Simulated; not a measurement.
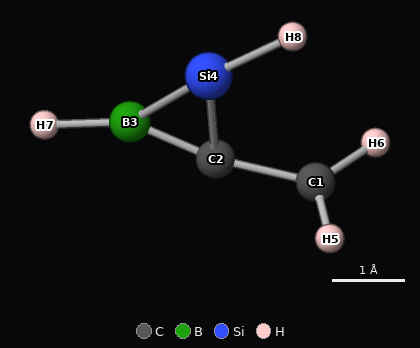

The structure (ball-and-stick view, seen at a tilt; atoms are numbered from 1 in the order of the input).

**C2H4BSi: a changed input and its effect**

System: C2H4BSi, charge +1, SMILES C=C1B[SiH+]1.
Method of run A: RKS PBE-D4/def2-TZVPP.

The geometry: displaced from PBE0-D4/def2-TZVP. Text and figures count atoms from 1; the logs count them from 0 in places.

## Input, run A
```yaml
crystal:
  periodic: [false, false, false]
  atoms:
    - {symbol: C, position_ang: [-0.761759, 1.007589, -0.070097]}
    - {symbol: C, position_ang: [0.386392, 0.232270, -0.458270]}
    - {symbol: B, position_ang: [1.294157, -0.672908, -0.670905]}
    - {symbol: Si, position_ang: [0.165771, -1.041427, 0.705075]}
    - {symbol: H, position_ang: [-0.596327, 1.723939, 0.602499]}
    - {symbol: H, position_ang: [-1.783203, 0.866610, -0.506281]}
    - {symbol: H, position_ang: [2.366370, -1.003845, -1.258952]}
    - {symbol: H, position_ang: [-1.043093, -1.228825, 1.567095]}
basis:
  gaussian: {orbitals: def2-TZVPP}
total_charge: 1
hamiltonian: {xc: pbe, dispersion: d4}
output: {forces: true}
```

Hardware: 2 CPU threads, shared host.

## Output (run A)
```
Functional definition: PBE
  parameter kappa = 0.804
  parameter beta = 0.06672455060314922
  exchange = pbe_x(kappa = kappa, mu = beta*pi^2/3)
  correlation = pbe_c(beta = beta)
1053 factors; their error is unknown
mean field evaluation 1: about -10647.5207 eV, gradient 1.0e2 eV
mean field evaluation 2: about -10461.1750 eV, gradient 2.2e2 eV
mean field evaluation 4: about -10670.1881 eV, gradient 3.5e1 eV
mean field evaluation 8: about -10674.4813 eV, gradient 5.9e-1 eV
mean field evaluation 16: about -10674.4513 eV, gradient 1.0e-3 eV
mean field -10674.45131897 eV, -392.2788505692 hartree, gradient 2.0e-5 eV, S^2 0.000000; 0 other end points of the search recorded, 0 dependent functions left out
the calculation of the forces begins
reference -10674.45136050 eV, -392.2788520953 hartree; 17, 17 occupied and 174, 174 virtual orbitals, 1053 factors
Total energy: -10674.59738704 eV, -392.2842184718 hartree
Atom 0 at    -0.761759     1.007589    -0.070097 Å, force     1.205133    -4.596377    -3.610049 eV/Å
Atom 1 at     0.386392     0.232270    -0.458270 Å, force    -7.246360     8.304069    -0.194520 eV/Å
Atom 2 at     1.294157    -0.672908    -0.670905 Å, force     7.501697    -4.669514    -2.967818 eV/Å
Atom 3 at     0.165771    -1.041427     0.705075 Å, force    -1.515532    -2.471739     2.863703 eV/Å
Atom 4 at    -0.596327     1.723939     0.602499 Å, force     0.461104     3.090397     2.877513 eV/Å
Atom 5 at    -1.783203     0.866610    -0.506281 Å, force     0.912276    -0.000009     0.179554 eV/Å
Atom 6 at     2.366370    -1.003845    -1.258952 Å, force    -1.472968     0.257907     0.781130 eV/Å
Atom 7 at    -1.043093    -1.228825     1.567095 Å, force     0.154652     0.085265     0.070486 eV/Å
Dipole moment:    -0.316699    -0.086143     0.339217 e Å
```

The input of run B differs as follows (lines with − go, lines with + come):
```diff
-hamiltonian: {xc: pbe, dispersion: d4}
+hamiltonian: {xc: pbe0, dispersion: d4}
```

What does this change do to the results?

The total energies belong to different models, so their difference says nothing on which is more stable or more accurate. The largest force goes from 11.023 to 11.314 eV/Å.

## Output (run B)
```
Functional definition: PBE0
  parameter a = 0.25
  parameter kappa = 0.804
  parameter beta = 0.06672455060314922
  exchange = (1 - a)*pbe_x(kappa = kappa, mu = beta*pi^2/3) + a*exact_x
  correlation = pbe_c(beta = beta)
1056 factors; their error is unknown
mean field evaluation 1: about -10656.0458 eV, gradient 8.5e1 eV
mean field evaluation 2: about -10569.1849 eV, gradient 1.8e2 eV
mean field evaluation 4: about -10674.7299 eV, gradient 1.5e1 eV
mean field evaluation 8: about -10675.4000 eV, gradient 1.7e-1 eV
mean field evaluation 16: about -10675.4129 eV, gradient 7.8e-4 eV
mean field -10675.41290568 eV, -392.3141882290 hartree, gradient 3.4e-5 eV, S^2 0.000000; 0 other end points of the search recorded, 0 dependent functions left out
the calculation of the forces begins
reference -10675.41293676 eV, -392.3141893711 hartree; 17, 17 occupied and 174, 174 virtual orbitals, 1056 factors
Total energy: -10675.53452392 eV, -392.3186576169 hartree
Atom 0 at    -0.761759     1.007589    -0.070097 Å, force     1.526334    -4.859618    -3.700761 eV/Å
Atom 1 at     0.386392     0.232270    -0.458270 Å, force    -7.610404     8.371863     0.012263 eV/Å
Atom 2 at     1.294157    -0.672908    -0.670905 Å, force     7.495952    -4.646648    -2.891108 eV/Å
Atom 3 at     0.165771    -1.041427     0.705075 Å, force    -1.678969    -2.226851     2.719003 eV/Å
Atom 4 at    -0.596327     1.723939     0.602499 Å, force     0.426109     2.934914     2.756939 eV/Å
Atom 5 at    -1.783203     0.866610    -0.506281 Å, force     1.150469     0.012898     0.275268 eV/Å
Atom 6 at     2.366370    -1.003845    -1.258952 Å, force    -1.648562     0.321138     0.854922 eV/Å
Atom 7 at    -1.043093    -1.228825     1.567095 Å, force     0.339072     0.092304    -0.026525 eV/Å
Dipole moment:    -0.345012    -0.077857     0.359631 e Å
```

## The two runs side by side

| quantity | run A | run B |
| --- | --- | --- |
| outcome | converged | converged |
| total energy (hartree) | −392.284218 | −392.318658 |
| largest force (eV/Å) | 11.023 | 11.314 |
| basis functions | 191 | 191 |
| wall time (shared host) | 1.2 s | 1.8 s |
